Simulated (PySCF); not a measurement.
C$_{3}$H$_{3}$F$_{2}$NSi

```xyz
10

N     2.7916    0.5437   -0.4002
C     1.7796    0.2105    0.0232
C     0.4914   -0.1364    0.4965
F     0.4914   -0.7065    1.7435
Si   -1.0748    0.9107    0.0394
C    -0.4617   -0.7966   -0.5285
F    -1.0844   -1.9283   -0.0989
H    -2.0683    0.8866    1.0882
H    -0.8362    2.0013   -0.8802
H    -0.0199   -0.9804   -1.5055
```

Geometry: GFN2-xTB.

Method: PySCF, wB97X-D/def2-SVPD, SCF density, gas phase.

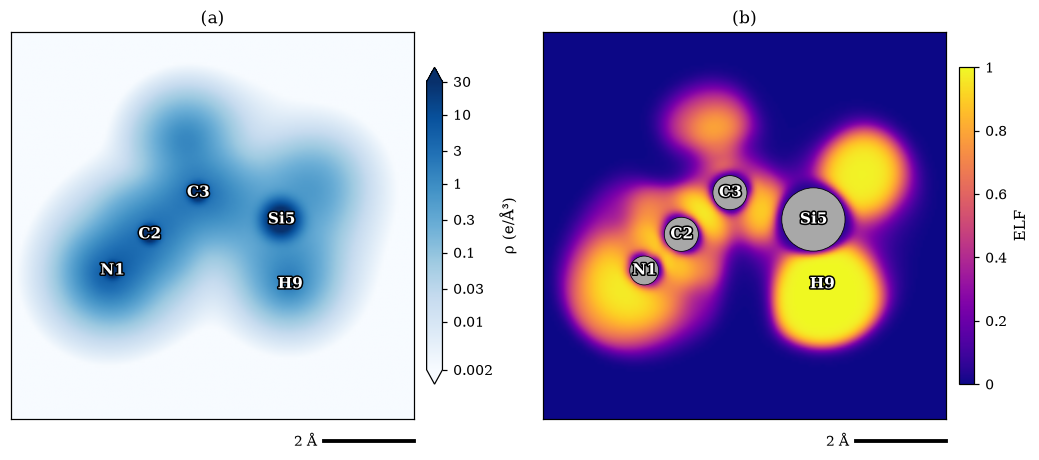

Figure 1. (a) electron density; (b) ELF on the plane of atoms C2, C3 and Si5. Grey discs cover the atomic cores in the ELF map.

### What does the map show?

- Atoms in the plane: N, C, Si and H.
- C–N (1.15 Å): ρ is about 3.6 e/Å³ halfway; the ELF peaks at about 0.85 between the atoms: a multiple bond.
- C–C (1.42 Å): ρ is about 2 e/Å³ halfway; the ELF peaks at about 0.95 between the atoms (localised, covalent bonding).
- Si–H (1.45 Å): ρ is about 0.83 e/Å³ halfway; the ELF climbs to about 1 towards the hydrogen, as it does in any bond to H.
- The ELF also peaks beside N1, away from the bonds: lone-pair regions.

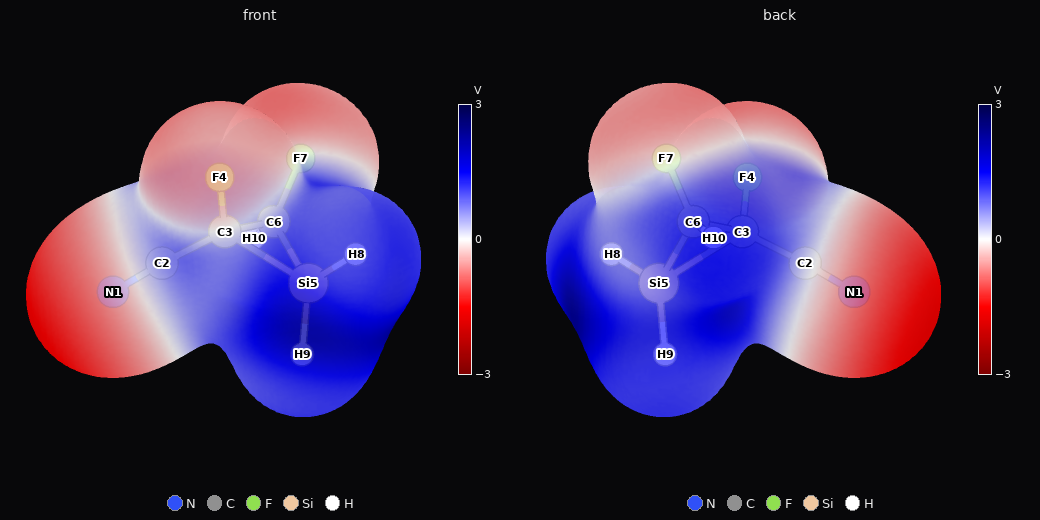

Figure 2. The molecular electrostatic potential painted on the density surface at 0.002 e/bohr³, seen from the front and from behind; the colour scale runs from red (negative) to blue (positive).

### Describe the electrostatic potential map.

The most negative region (about −1.7 V) lies over N1, the most positive (about +2.4 V) over Si5. N1 is a likely acceptor of a hydrogen bond.

### How polar is the molecule by this calculation?

Its dipole moment is 4.39 D.

The TDDFT wB97X-D/def2-SVPD run behind this (10 atoms in its input) took 35 s of wall time on one thread of Intel Xeon Platinum 8259CL, with a peak memory of 0.79 GiB. The host was shared, so the time is rough.
